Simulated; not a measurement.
**RbPd2: what a guessed cell relaxes into**

Where does this trial cell of RbPd2 go when cell and atoms are let free?

Program: an electronic-structure code. Level of theory: DFT PBE, scalar-relativistic, plane waves, PAW. These are calculated values, not measurements.

**1. The system as given**

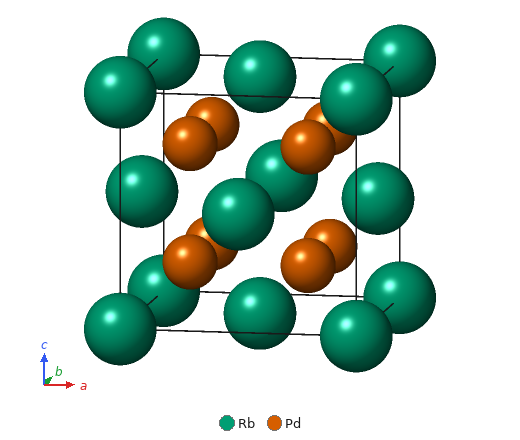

The starting structure, seen slightly off an axis (rubidium teal, palladium orange). Atoms on the faces are drawn again on the opposite ones. The cell drawn here is the conventional one.

Structure file:

```
Rb Pd
1.0
     0.00000    3.33680    3.33680
     3.33680    0.00000    3.33680
     3.33680    3.33680    0.00000
Rb Pd
1 2
Cartesian
  0.0000 0.0000 0.0000
  1.6684 1.6684 1.6684
  5.0052 5.0052 5.0052
```

Recipe of the guess: species swapped into a database cell of Rb2S (Fm-3m, No. 225), with Pd on the Rb sites and Rb on the S sites. Lengths come from tabulated atomic sizes and are only a guess.

**2. Probe: one point on a coarse mesh**

File input.yaml:

```yaml
crystal:
  lattice:
    - [0.0, 3.33680028, 3.33680028]
    - [3.33680028, 0.0, 3.33680028]
    - [3.33680028, 3.33680028, 0.0]
  atoms:
    - { symbol: Rb, position: [0.0, 0.0, 0.0] }
    - { symbol: Pd, position: [0.25, 0.25, 0.25] }
    - { symbol: Pd, position: [0.75, 0.75, 0.75] }
basis:
  ecutwfc: 420
kpoints:
  mp_grid: { grid: [4, 4, 4] }
hamiltonian:
  xc: pbe
scf:
  occupations: { method: gaussian, width: 0.1 }
  lower_state_search: "off"
output:
  forces: true
  stress: true
  eigenvalues: true
```

Started as:

```console
> dft run input.yaml --threads 1 --pin off --max-ram 2048MiB --backend cpu --events-out ev --progress --plain --runs-dir out
```

Log, cut to the lines that bear on the results:

```text
Warning: RAYON_NUM_THREADS=1 ignored (pool sized by the plan → 1); use --threads N
[...]
Pseudopotentials: kind: paw
Pseudopotential: Rb, paw, valence charge 9, recommended cutoff 420 eV (normal), Rb.paw
Pseudopotential: Pd, paw, valence charge 18, recommended cutoff 420 eV (normal), Pd.paw
Functional definition: PBE
[...]
Crystal: 3 atoms, lattice volume = 74.305 Å³
Basis set: ecut = 420 eV, 1459 PW (Γ), exchange–correlation on 64×64×64 points (8 copies of the dense FFT grid, shifted against one another)
Bands: 27, of which v1, the nominal top of the filled ones, is band 23 counted from 1 (22 counted from 0)
Symmetry: 48 space group operations
Space group: Fm-3m (ITA 225), of the structure as read, at distance tolerance 4.2e-5 Å
k-points: 8 of 64
[...]
SCF iter   1: F=—  HF=-17210.057639 eV  |F-HF|=—  |Δ(HF+E_count)|=         —  Δρ=6.42e-3  dr2=2.74e-2  ethr=1.77e-3  ⟨swp⟩=6.1  Hψ=953  notcnv=0
[...]
SCF iter   7: F=-17210.059692 eV  HF=-17210.059692 eV  |F-HF|=4.22e-8  |Δ(HF+E_count)|=   1.35e-7  Δρ=7.19e-6  dr2=5.23e-8  ethr=2.22e-10  ⟨swp⟩=6.6  Hψ=901  notcnv=0
[...]
SCF converged after 7 iterations
Free energy (F): -17210.059692 eV
[...]
E sigma→0 (E₀):  -17210.057330 eV
Entropy (-TS):   -0.004724 eV (-1.575 meV/atom)
Fermi energy:    9.938289 eV
[...]
--- Forces (eV/Å), atoms counted from 1 ---
  atom   1  Rb    -0.00000000     0.00000000    -0.00000000
  atom   2  Pd    -0.00000000    -0.00000000    -0.00000000
  atom   3  Pd    -0.00000000    -0.00000000     0.00000000
[...]
--- Stress (GPa, compression-positive) ---
        2.784879       0.000000      -0.000000
        0.000000       2.784879      -0.000000
        0.000000      -0.000000       2.784879
  P = ⅓ Tr σ = 2.7849 GPa (27.849 kbar)
--- Band table (eV; the first three rows and the last of 8) ---
  k-point 0: bands = ["-72.9795", "-72.9762", "-38.7965", "-38.7965", "-38.7965", "-38.7762", "-38.7762", "-38.7762", "-16.5996", "-0.9672", "-0.9672", "-0.9672", "6.7578", "7.4078", "7.4078", "8.5587", "8.5587", "8.5587", "8.9660", "8.9660", "8.9660", "9.5659", "9.5659", "13.4599", [...]
[...]
```

It took 0.72 s on 1 thread of Intel Xeon Platinum 8559C (Emerald Rapids), shared host; peak memory 0.36 GiB.

From the probe: pressure 2.8 GPa, largest force 0.00 eV/Å, gap on this mesh none (metal). The coarse relaxation is skipped.

**3. Relaxation on the finer mesh**

Edit input.yaml of step 2 so:

```diff
@@ -12,3 +12,3 @@
 kpoints:
-  mp_grid: { grid: [4, 4, 4] }
+  mp_grid: { grid: [12, 12, 12] }
 hamiltonian:
@@ -17,3 +17,2 @@
   occupations: { method: gaussian, width: 0.1 }
-  lower_state_search: "off"
 output:
@@ -22 +21,6 @@
   eigenvalues: true
+relax:
+  adjacent_minimum: "off"
+  f_tol: 0.01
+  max_steps: 80
+  cell: { stress_tol: 0.05 }
```

Started as:

```console
> dft run input.yaml --threads 1 --pin off --max-ram 2048MiB --backend cpu --events-out ev --progress --plain --runs-dir out
```

Log:

```text
Warning: RAYON_NUM_THREADS=1 ignored (pool sized by the plan → 1); use --threads N
Engine: dft, x86_64-unknown-linux-gnu
Pseudopotentials: kind: paw
Pseudopotential: Rb, paw, valence charge 9, recommended cutoff 420 eV (normal), Rb.paw
Pseudopotential: Pd, paw, valence charge 18, recommended cutoff 420 eV (normal), Pd.paw
Functional definition: PBE
  parameter kappa = 0.804
  parameter beta = 0.06672455060314922
  exchange = pbe_x(kappa = kappa, mu = beta*pi^2/3)
  correlation = pbe_c(beta = beta)
Crystal: 3 atoms, lattice volume = 74.305 Å³
Basis set: ecut = 420 eV, 1459 PW (Γ), exchange–correlation on 64×64×64 points (8 copies of the dense FFT grid, shifted against one another)
Bands: 27, of which v1, the nominal top of the filled ones, is band 23 counted from 1 (22 counted from 0)
Symmetry: 48 space group operations
Space group: Fm-3m (ITA 225), of the structure as read, at distance tolerance 4.2e-5 Å
k-points: 72 of 1728
Non-local potential: Rb, projectors of the file, l = 0: 3, l = 1: 2, l = 2: 2
Non-local potential: Pd, projectors of the file, l = 0: 2, l = 1: 2, l = 2: 2, l = 3: 1
PAW form: soft (Blöchl's): semilocal exchange-correlation on the pseudo side does not see the compensation charge
PAW one-centre angular grid: Rb, 110 points (default); XC on 64 Gauss nodes
PAW one-centre angular grid: Pd, 590 points (default); XC on 64 Gauss nodes
Initial density: superposition of atomic densities (neutral atoms: chi_scale 0, normalization atom), corrected by the library's trained network
Initial wavefunctions: pseudopotential atomic-orbital guess
Functional: x = pbe(κ = 0.804, μ = 0.2195149727645171), c = pbe(β = 0.06672455060314922)
SCF iter   1: F=—  HF=-17210.093555 eV  |F-HF|=—  |Δ(HF+E_count)|=         —  Δρ=6.59e-3  dr2=2.77e-2  ethr=1.77e-3  ⟨swp⟩=6.0  Hψ=8607  notcnv=0
preconditioner: auto → none  [insulator: Δε(μ)=0.140 eV  Ē_g=7.139 eV  σ=0.100 eV  W_gap=0.58  n_scr=14 (ndim 8)  ℏωp=22.4 eV  f_vac=0.056  D(μ)=0.95/eV (n_scr^D=0)  ε∞_Penn≈10.8]
SCF iter   2: F=—  HF=-17210.102753 eV  |F-HF|=—  |Δ(HF+E_count)|=   9.20e-3  Δρ=6.98e-3  dr2=4.28e-2  ethr=6.17e-5  ⟨swp⟩=2.0  Hψ=3583  notcnv=0  defer=13
preconditioner: auto → LDOS  [metal: Δε(μ)=0.018 eV  Ē_g=7.081 eV  σ=0.100 eV  W_gap=0.10  n_scr=14 (ndim 8)  ℏωp=22.4 eV  f_vac=0.061  D(μ)=1.54/eV (n_scr^D=14)  β→1.0]
SCF iter   3: F=—  HF=-17210.096219 eV  |F-HF|=—  |Δ(HF+E_count)|=   6.53e-3  Δρ=1.49e-3  dr2=1.59e-3  ethr=6.17e-5  ⟨swp⟩=2.0  Hψ=2810  notcnv=0  defer=15
SCF iter   4: F=—  HF=-17210.096008 eV  |F-HF|=—  |Δ(HF+E_count)|=   2.12e-4  Δρ=1.42e-4  dr2=1.03e-5  ethr=3.53e-6  ⟨swp⟩=2.1  Hψ=2749  notcnv=0  defer=15
SCF iter   5: F=—  HF=-17210.096011 eV  |F-HF|=—  |Δ(HF+E_count)|=   3.47e-6  Δρ=2.56e-5  dr2=5.56e-7  ethr=2.28e-8  ⟨swp⟩=2.0  Hψ=3363  notcnv=0  defer=15
SCF iter   6: F=-17210.096012 eV  HF=-17210.096012 eV  |F-HF|=1.36e-8  |Δ(HF+E_count)|=   6.75e-7  Δρ=3.59e-6  dr2=1.57e-8  ethr=2.22e-10  ⟨swp⟩=7.9  Hψ=9306  notcnv=0
SCF 1 converged in 6 iterations: F = -17210.096012 eV  dr2 = 1.57e-8
relax step   1: F+E_penalty+E_count = -17210.09601170 eV  Δ(F+E_penalty+E_count) = +0.000e0 eV  max|allowed force component| = 1.542e-17 eV/Å  Δτ_max = 0.0000 Å  P = +2.610 GPa  Ω = 74.305 Å³  (6 SCF iters, dr2 threshold 1.00e-7 eV, accepted)
Crystal: 3 atoms, lattice volume = 79.298 Å³
Basis set: ecut = 420 eV, 1471 PW (Γ), exchange–correlation on 64×64×64 points (8 copies of the dense FFT grid, shifted against one another)
Initial density: handed on by an earlier stage of this run
Initial wavefunctions: those handed on with the density
iter 1 solved again at ethr=9.21e-5 eV; its pass at ethr=3.10e-3 eV (dr2=4.15e-2 eV) is discarded
SCF iter   1: F=—  HF=-17210.152341 eV  |F-HF|=—  |Δ(HF+E_count)|=         —  Δρ=5.71e-3  dr2=4.18e-2  ethr=9.21e-5  ⟨swp⟩=1.0  Hψ=11050  notcnv=0
preconditioner: auto → none  [insulator: Δε(μ)=0.148 eV  Ē_g=6.920 eV  σ=0.100 eV  W_gap=0.58  n_scr=14 (ndim 8)  ℏωp=21.7 eV  f_vac=0.065  D(μ)=0.90/eV (n_scr^D=0)  ε∞_Penn≈10.8]
SCF iter   2: F=—  HF=-17210.155484 eV  |F-HF|=—  |Δ(HF+E_count)|=   3.14e-3  Δρ=8.66e-3  dr2=6.32e-2  ethr=9.21e-5  ⟨swp⟩=2.7  Hψ=3407  notcnv=0
preconditioner: auto → LDOS  [metal: Δε(μ)=0.014 eV  Ē_g=6.848 eV  σ=0.100 eV  W_gap=0.08  n_scr=14 (ndim 8)  ℏωp=21.7 eV  f_vac=0.068  D(μ)=1.72/eV (n_scr^D=14)  β→1.0]
SCF iter   3: F=—  HF=-17210.143836 eV  |F-HF|=—  |Δ(HF+E_count)|=   1.16e-2  Δρ=1.33e-3  dr2=8.35e-4  ethr=9.21e-5  ⟨swp⟩=2.0  Hψ=2768  notcnv=0
SCF iter   4: F=—  HF=-17210.143699 eV  |F-HF|=—  |Δ(HF+E_count)|=   1.37e-4  Δρ=2.24e-4  dr2=4.50e-5  ethr=1.86e-6  ⟨swp⟩=2.8  Hψ=3784  notcnv=0
SCF iter   5: F=—  HF=-17210.143684 eV  |F-HF|=—  |Δ(HF+E_count)|=   1.52e-5  Δρ=1.84e-5  dr2=2.63e-7  ethr=6.67e-10  ⟨swp⟩=6.1  Hψ=10421  notcnv=0
SCF iter   6: F=-17210.143684 eV  HF=-17210.143684 eV  |F-HF|=2.53e-9  |Δ(HF+E_count)|=   2.05e-7  Δρ=2.53e-6  dr2=4.53e-9  ethr=5.85e-10  ⟨swp⟩=2.9  Hψ=6656  notcnv=0
SCF 2 converged in 6 iterations: F = -17210.143684 eV  dr2 = 4.53e-9
relax step   2: F+E_penalty+E_count = -17210.14368427 eV  Δ(F+E_penalty+E_count) = -4.767e-2 eV  max|allowed force component| = 4.318e-17 eV/Å  Δτ_max = 0.0000 Å  P = +0.629 GPa  Ω = 79.298 Å³  energy of the carried Pulay correction = -7.343e-4 eV  (6 SCF iters, dr2 threshold 3.00e-7 eV, accepted)
Crystal: 3 atoms, lattice volume = 81.026 Å³
Basis set: ecut = 420 eV, 1591 PW (Γ), exchange–correlation on 64×64×64 points (8 copies of the dense FFT grid, shifted against one another)
iter 1 solved again at ethr=1.01e-5 eV; its pass at ethr=3.10e-3 eV (dr2=4.56e-3 eV) is discarded
SCF iter   1: F=—  HF=-17210.148374 eV  |F-HF|=—  |Δ(HF+E_count)|=         —  Δρ=1.98e-3  dr2=5.12e-3  ethr=1.01e-5  ⟨swp⟩=1.6  Hψ=9559  notcnv=0
preconditioner: auto → none  [insulator: Δε(μ)=0.125 eV  Ē_g=6.818 eV  σ=0.100 eV  W_gap=0.52  n_scr=14 (ndim 8)  ℏωp=21.4 eV  f_vac=0.069  D(μ)=1.02/eV (n_scr^D=0)  ε∞_Penn≈10.9]
SCF iter   2: F=—  HF=-17210.148869 eV  |F-HF|=—  |Δ(HF+E_count)|=   4.95e-4  Δρ=3.02e-3  dr2=7.92e-3  ethr=1.01e-5  ⟨swp⟩=3.0  Hψ=3318  notcnv=0
preconditioner: auto → LDOS  [metal: Δε(μ)=0.070 eV  Ē_g=6.787 eV  σ=0.100 eV  W_gap=0.35  n_scr=14 (ndim 8)  ℏωp=21.4 eV  f_vac=0.072  D(μ)=1.33/eV (n_scr^D=8)  β→1.0]
SCF iter   3: F=—  HF=-17210.147382 eV  |F-HF|=—  |Δ(HF+E_count)|=   1.49e-3  Δρ=5.30e-4  dr2=1.61e-4  ethr=1.01e-5  ⟨swp⟩=2.0  Hψ=2685  notcnv=0
SCF iter   4: F=—  HF=-17210.147344 eV  |F-HF|=—  |Δ(HF+E_count)|=   3.80e-5  Δρ=4.56e-5  dr2=1.49e-6  ethr=3.58e-7  ⟨swp⟩=2.1  Hψ=2724  notcnv=0
SCF iter   5: F=-17210.147344 eV  HF=-17210.147344 eV  |F-HF|=1.06e-8  |Δ(HF+E_count)|=   1.00e-7  Δρ=6.35e-6  dr2=3.79e-8  ethr=6.67e-10  ⟨swp⟩=7.0  Hψ=9009  notcnv=0
SCF 3 converged in 5 iterations: F = -17210.147344 eV  dr2 = 3.79e-8
relax step   3: F+E_penalty+E_count = -17210.14734414 eV  Δ(F+E_penalty+E_count) = -3.660e-3 eV  max|allowed force component| = 1.449e-16 eV/Å  Δτ_max = 0.0000 Å  P = +0.105 GPa  Ω = 81.026 Å³  energy of the carried Pulay correction = -9.777e-4 eV  (5 SCF iters, dr2 threshold 3.00e-7 eV, accepted)
Crystal: 3 atoms, lattice volume = 81.392 Å³
Basis set: ecut = 420 eV, 1639 PW (Γ), exchange–correlation on 64×64×64 points (8 copies of the dense FFT grid, shifted against one another)
iter 1 solved again at ethr=2.51e-7 eV; its pass at ethr=3.10e-3 eV (dr2=1.13e-4 eV) is discarded
SCF iter   1: F=—  HF=-17210.147463 eV  |F-HF|=—  |Δ(HF+E_count)|=         —  Δρ=4.27e-4  dr2=2.39e-4  ethr=2.51e-7  ⟨swp⟩=2.1  Hψ=9114  notcnv=0
eigensolver tolerance schedule calibrated: the retry pair's looser diagonalisation under-reported the residual by θ = 0.53 (0.13/decade); ethr = c·dr2/N_el runs at the constant in force after the calibration composes with the one it found (an armed cap, an earlier calibration), c = 6.0e-2
preconditioner: auto → Kerker (q_TF=auto, 2.472 Å⁻¹)  [metal: Δε(μ)=0.104 eV  Ē_g=6.792 eV  σ=0.100 eV  W_gap=0.47  n_scr=14 (ndim 8)  ℏωp=21.4 eV  f_vac=0.073  D(μ)=1.11/eV (n_scr^D=0)]
SCF iter   2: F=—  HF=-17210.147421 eV  |F-HF|=—  |Δ(HF+E_count)|=   4.19e-5  Δρ=1.82e-4  dr2=1.44e-5  ethr=2.51e-7  ⟨swp⟩=2.0  Hψ=2704  notcnv=0
preconditioner: auto → LDOS  [metal: Δε(μ)=0.099 eV  Ē_g=6.789 eV  σ=0.100 eV  W_gap=0.45  n_scr=14 (ndim 8)  ℏωp=21.4 eV  f_vac=0.073  D(μ)=1.14/eV (n_scr^D=8)  β→1.0]
SCF iter   3: F=—  HF=-17210.147418 eV  |F-HF|=—  |Δ(HF+E_count)|=   2.96e-6  Δρ=6.81e-5  dr2=5.85e-6  ethr=1.92e-8  ⟨swp⟩=2.0  Hψ=3570  notcnv=0
SCF iter   4: F=—  HF=-17210.147417 eV  |F-HF|=—  |Δ(HF+E_count)|=   8.63e-7  Δρ=9.11e-6  dr2=4.54e-8  ethr=7.82e-9  ⟨swp⟩=2.0  Hψ=2695  notcnv=0
SCF iter   5: F=-17210.147417 eV  HF=-17210.147417 eV  |F-HF|=1.24e-10  |Δ(HF+E_count)|=   2.87e-8  Δρ=8.16e-7  dr2=9.37e-10  ethr=3.70e-11  ⟨swp⟩=4.1  Hψ=6421  notcnv=0
SCF 4 converged in 5 iterations: F = -17210.147417 eV  dr2 = 9.37e-10
relax step   4: F+E_penalty+E_count = -17210.14741726 eV  Δ(F+E_penalty+E_count) = -7.312e-5 eV  max|allowed force component| = 1.573e-16 eV/Å  Δτ_max = 0.0000 Å  P = +0.003 GPa  Ω = 81.392 Å³  energy of the carried Pulay correction = -1.028e-3 eV  (5 SCF iters, dr2 threshold 2.77e-8 eV, accepted)
Basis set: ecut = 420 eV, 1639 PW (Γ), exchange–correlation on 72×72×72 points (8 copies of the dense FFT grid, shifted against one another)
Initial wavefunctions: pseudopotential atomic-orbital guess (no wavefunctions were taken with the density)
iter 1 solved again at ethr=9.32e-7 eV; its pass at ethr=3.10e-3 eV (dr2=4.20e-4 eV) is discarded
SCF iter   1: F=—  HF=-17210.146649 eV  |F-HF|=—  |Δ(HF+E_count)|=         —  Δρ=3.37e-4  dr2=3.02e-6  ethr=9.32e-7  ⟨swp⟩=3.0  Hψ=13788  notcnv=0
preconditioner: auto → LDOS  [metal: Δε(μ)=0.099 eV  Ē_g=6.789 eV  σ=0.100 eV  W_gap=0.45  n_scr=14 (ndim 8)  ℏωp=21.4 eV  f_vac=0.074  D(μ)=1.14/eV (n_scr^D=8)  β→1.0]
SCF iter   2: F=—  HF=-17210.148040 eV  |F-HF|=—  |Δ(HF+E_count)|=   1.39e-3  Δρ=1.78e-5  dr2=1.63e-7  ethr=6.71e-9  ⟨swp⟩=2.1  Hψ=3515  notcnv=0
SCF iter   3: F=—  HF=-17210.148040 eV  |F-HF|=—  |Δ(HF+E_count)|=   4.48e-8  Δρ=9.05e-6  dr2=8.32e-8  ethr=3.63e-10  ⟨swp⟩=2.0  Hψ=3570  notcnv=0
SCF iter   4: F=—  HF=-17210.148040 eV  |F-HF|=—  |Δ(HF+E_count)|=   4.92e-8  Δρ=9.75e-6  dr2=7.64e-8  ethr=1.85e-10  ⟨swp⟩=2.5  Hψ=3358  notcnv=0
SCF iter   5: F=—  HF=-17210.148040 eV  |F-HF|=—  |Δ(HF+E_count)|=   1.56e-8  Δρ=9.12e-7  dr2=3.56e-10  ethr=1.70e-10  ⟨swp⟩=2.0  Hψ=2658  notcnv=0
SCF iter   6: F=-17210.148040 eV  HF=-17210.148040 eV  |F-HF|=3.64e-12  |Δ(HF+E_count)|=   6.34e-9  Δρ=1.09e-7  dr2=1.46e-11  ethr=1.00e-12  ⟨swp⟩=4.8  Hψ=10638  notcnv=0
SCF 5 converged in 6 iterations: F = -17210.148040 eV  dr2 = 1.46e-11
relax step   5: F+E_penalty+E_count = -17210.14804031 eV  Δ(F+E_penalty+E_count) = -6.230e-4 eV  max|allowed force component| = 1.357e-16 eV/Å  Δτ_max = 0.0000 Å  P = -0.009 GPa  Ω = 81.392 Å³  stress off target by 8.94e-3 GPa  SCF on the basis re-selected at this cell (its energy is not comparable with the rows above)  (6 SCF iters)
basis re-selected at this cell: Δ(F+E_penalty+E_count) = -6.230e-4 eV, ΔP = -0.012 GPa vs the last step (what re-selecting the basis moved, of the pressure what is left beyond the Pulay correction that the steps carried, after the strain that the cell walked since its last selection, with what the two solves' SCF thresholds leave and, on support functions, any second-order correction that the steps lacked; it is no measure of the basis error at this ecutwfc). The dense FFT grid was sized anew with the basis: this SCF ran on 36×36×36 points, the steps before it on 32×32×32, so part of this shift can come from that change (see relax.cell in the input reference). This SCF's stress stands 8.94e-3 GPa from its target on what of the cell is left free (relax.cell.stress_tol is 5.00e-2 GPa) and its largest allowed force component is 1.36e-16 eV/Å (relax.f_tol is 1.00e-2 eV/Å): within both
SCF converged after 6 iterations
Free energy (F): -17210.148040 eV
Harris-Foulkes:  -17210.148040 eV  (|F-HF|=3.64e-12)
Internal energy: -17210.142339 eV  (E = F + TS)
E sigma→0 (E₀):  -17210.145190 eV
Entropy (-TS):   -0.005701 eV (-1.900 meV/atom)
Fermi energy:    8.407793 eV
--- Per-component energies (eV) ---
  E_band       = -668.583449
  E_kinetic    = 1230.026052
  E_local      = -6116.318403  (includes V_loc(G=0)·N_el)
  E_nonlocal   = 614.938985
  E_hartree    = 2432.245187
  E_xc         = -465.311025
  E_vxc        = -556.329328  (∫ρ·V_xc dr)
  E_paw        = -10124.744694  (= ΣΔE_a)
  E_vpaw       = -705.391836  (= ΣTr[D̂ρ^β])
  E_aug_tail   = 0.000398  (compensation charges beyond the density's cutoff)
  E_ewald      = -4780.978838
  E_smearing   = -0.005701  (= −TS)
  E_closure    = -0.000000  (closes the sum)
  Σ components = -17210.148040   (vs F -17210.148040, Δ=0.00e0)
--- Forces (eV/Å), atoms counted from 1 ---
  atom   1  Rb    -0.00000000     0.00000000    -0.00000000
  atom   2  Pd     0.00000000     0.00000000    -0.00000000
  atom   3  Pd    -0.00000000    -0.00000000    -0.00000000
  max |Σ_I F_I| component: 5.55e-17 eV/Å
--- Stress (GPa, compression-positive) ---
       -0.008938       0.000000       0.000000
        0.000000      -0.008938       0.000000
        0.000000       0.000000      -0.008938
  P = ⅓ Tr σ = -0.0089 GPa (-0.089 kbar)
--- Band table (eV; the first three rows and the last of 72) ---
  k-point 0: bands = ["-74.0862", "-74.0842", "-39.8993", "-39.8993", "-39.8993", "-39.8856", "-39.8856", "-39.8856", "-17.7829", "-2.0884", "-2.0884", "-2.0884", "5.7106", "6.4773", "6.4773", "7.3957", "7.3957", "7.3957", "7.8136", "7.8136", "7.8136", "8.3201", "8.3201", "12.2050", "12.2050", "12.2050", "15.0572"]
  k-point 1: bands = ["-74.0861", "-74.0842", "-39.8990", "-39.8990", "-39.8990", "-39.8858", "-39.8858", "-39.8858", "-17.7821", "-2.1007", "-2.0883", "-2.0883", "5.8082", "6.5008", "6.5008", "7.3418", "7.3929", "7.3929", "7.8106", "7.8106", "7.8491", "8.2706", "8.2706", "11.8738", "12.2978", "12.2978", "15.4310"]
  k-point 2: bands = ["-74.0860", "-74.0843", "-39.8984", "-39.8983", "-39.8983", "-39.8866", "-39.8865", "-39.8865", "-17.7799", "-2.1334", "-2.0883", "-2.0883", "6.0861", "6.5707", "6.5707", "7.2386", "7.3831", "7.3831", "7.8035", "7.8035", "7.9001", "8.1364", "8.1364", "11.2119", "12.5454", "12.5454", "15.9575"]
  k-point 71: bands = ["-74.0852", "-74.0852", "-39.9016", "-39.9013", "-39.8925", "-39.8925", "-39.8838", "-39.8837", "-17.7669", "-2.1915", "-2.1915", "-2.1010", "6.7287", "6.7287", "6.8952", "7.1963", "7.4102", "7.4102", "7.5434", "7.7312", "7.7834", "7.7834", "10.4667", "10.4667", "11.0922", "11.1635", "15.1754"]
--- Relaxed structure (4 steps of the walk, 4 accepted, 1 SCFs on fresh bases) ---
  F+E_penalty+E_count = -17210.14804031 eV   max|allowed force component| = 1.357e-16 eV/Å   (the final SCF, on the basis selected at the relaxed cell)
  cell:  # Å, volume = 81.3918 Å³
    - [-6.374190976239415e-34, 3.4396705803464287, 3.4396705803464287]
    - [3.4396705803464287, -2.3267538838399093e-34, 3.4396705803464287]
    - [3.4396705803464287, 3.4396705803464287, -1.0691058840368783e-50]
  atoms:
    - { symbol: Rb, position: [-3.655464903776768e-34, 3.3668755692680763e-34, 3.334810087655999e-34] }
    - { symbol: Pd, position: [0.24999999999999997, 0.24999999999999997, 0.24999999999999997] }
    - { symbol: Pd, position: [0.75, 0.75, 0.75] }
```

Wall time 19 s (1 thread of Intel Xeon Platinum 8559C (Emerald Rapids), shared host); peak memory 0.49 GiB.

Step by step:

| step | E - E(step 1) (eV/cell) | largest force component (eV/Å) | pressure (GPa) | volume (Å³) |
| --- | --- | --- | --- | --- |
| 1 | 0.0000 | 0.0000 | 2.61 | 74.31 |
| 2 | -0.0477 | 0.0000 | 0.63 | 79.30 |
| 3 | -0.0513 | 0.0000 | 0.11 | 81.03 |
| 4 | -0.0514 | 0.0000 | 0.00 | 81.39 |
| 5 | -0.0520 | 0.0000 | -0.01 | 81.39 |

Step 1 is the start. Step 5 repeats the geometry before it on a plane-wave basis chosen anew for that cell, so its energy need not be comparable with the rows above.

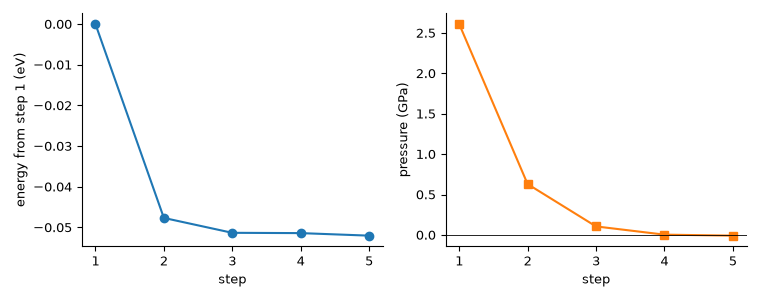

Energy and pressure along the relaxation.

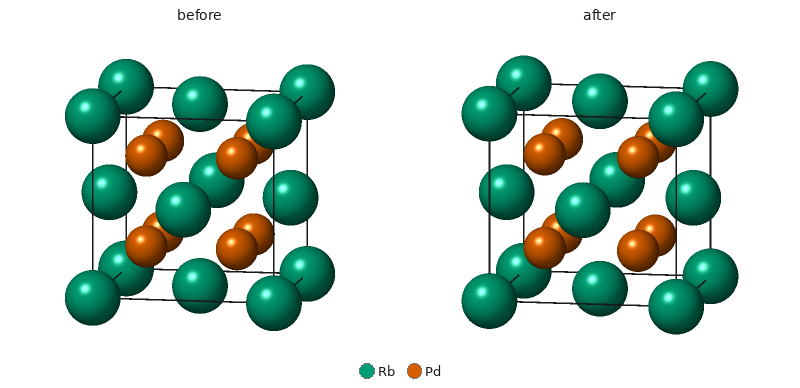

The structure before (left) and after (right) the relaxation, drawn at the same scale.

Lengths and angles in the start's conventional setting:

|  | before | after | change |
| --- | --- | --- | --- |
| a (Å) | 6.674 | 6.879 | +3.1 % |
| b (Å) | 6.674 | 6.879 | +3.1 % |
| c (Å) | 6.674 | 6.879 | +3.1 % |
| volume (Å³/atom) | 24.77 | 27.13 | +9.5 % |
| shortest distance (Å) | 2.890 | 2.979 | +3.1 % |
| space group (0.01 Å) | Fm-3m | Fm-3m | same |

The run keeps the 48 symmetry operations of the start, so it could not have lowered the symmetry.

(Part 1 of 2 ends here.)
